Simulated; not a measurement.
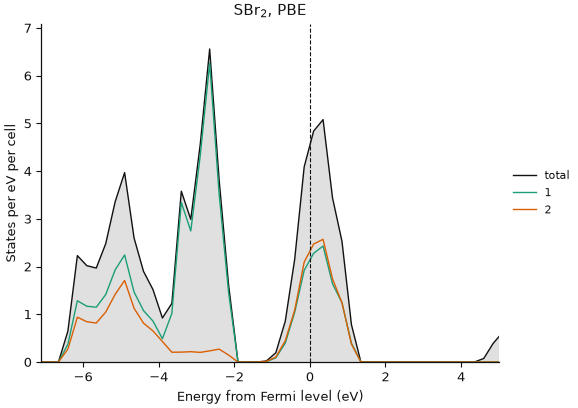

Density of states. Energies are counted from the Fermi level. The partial curves are projected on Löwdin-orthogonalised atomic shells.

Calculation on SBr2, space group R-3m (No. 166), 3 atoms in the cell, a structure borrowed from another compound.

Computed with an electronic-structure code: DFT with PBE, PAW plane waves, no spin polarisation, 10×11×6 k mesh.

Question: The numbered curves are projections. Which is which? The candidates: Br, S.

Answer: 1 is Br; 2 is S.

Question: What is the density of states at the Fermi level?

Answer: It is a metal. The density of states at the Fermi level is about 4.5 per eV and cell (mean within 0.25 eV), or 1.5 per atom.

The structure was built from a prototype or by substitution, so it need not be a known phase. The run has no spin polarisation, and a density of states this high at the Fermi level may favour a magnetic state.

Time and hardware: the run behind this (3 atoms in its input) took 25 s (wall time) on one thread (processor not recorded). The program was a development build.
